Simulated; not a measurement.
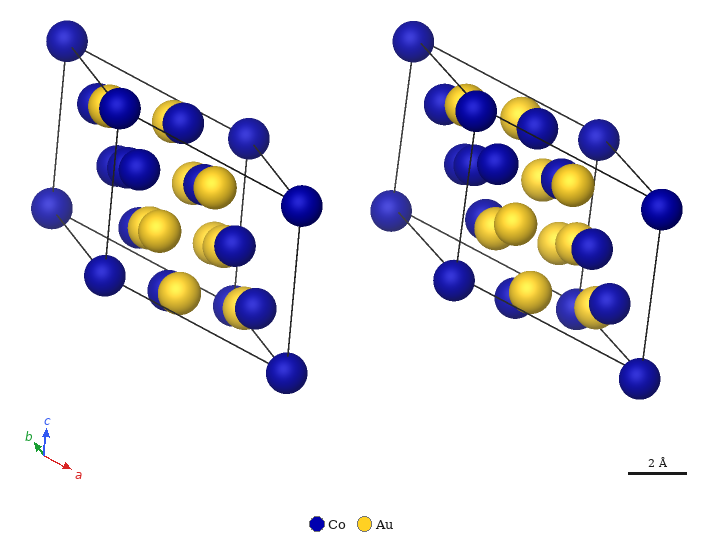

Two geometries of solid CoAu (a generated structure, set up in P1) (coarse preliminary run), drawn at one scale. One is the start of a relaxation, the other its converged end. Style: spheres-only. Shown: the cell of the calculation, slightly off an axis.

These are results of an electronic-structure code, DFT PBE, scalar-relativistic, plane waves, PAW, not measurements. (plane-wave cutoff 420 eV; k-point mesh 2 × 2 × 2; occupations gaussian; smearing width 0.1 eV; mesh shifted by (0.5, 0.5, 0.5); collinear spin; cell and atoms relaxed; force threshold 0.04 eV/Å; at most 50 steps)

Which one is relaxed?

The right one is the relaxed one. Case: elements placed on the fcc lattice with unlike neighbours. The largest move relative to the cell is that of a Co atom, 0.29 Å roughly along [−1 −2 −3]. Largest moves by element: Co 0.29 Å, Au 0.23 Å. The drawn cell changes as follows: a 7.233 → 7.389 Å (+2.2 %), b 7.233 → 7.386 Å (+2.1 %), c 7.233 → 7.277 Å (+0.6 %), α 106.6° → 105.9°, β 106.6° → 103.3°, γ 115.4° → 120.3°; the volume changes by +2.4 %. Near-neighbour distances that change, for instance: Co–Co 2.685 → 3.171 Å, Co–Co 2.756 → 3.195 Å, Au–Co 2.693 → 3.130 Å, Au–Co 2.751 → 3.172 Å. The space group (tolerance 0.01 Å) goes from P1 (No. 1) to Cm (No. 8). Over 5 accepted moves (6 points after the start) the energy falls by 63.1 meV per atom. Largest force component: 1.9 eV/Å at the start, 0.023 eV/Å at the end. Pressure: 3.48 GPa at the start and −0.02 GPa at the end. At 1 point the geometry stayed and the basis and grid were re-selected for the new cell (energy shift of 0.6 meV per atom at most each time).

Limits of the set-up: the k-point mesh is coarse for a cell with partly filled bands.

Cost: the PBE cell relaxation behind this (20 atoms in its input) took 2.7 min of wall time on 4 threads of Intel Xeon 6975P-C (Granite Rapids), with a peak memory of 1.8 GiB. Launch command: `dft run input.yaml --threads 4 --pin off --max-ram 9216MiB --backend cpu --events-out ev --progress --plain --runs-dir out`. The host was shared, and the program was a development build.
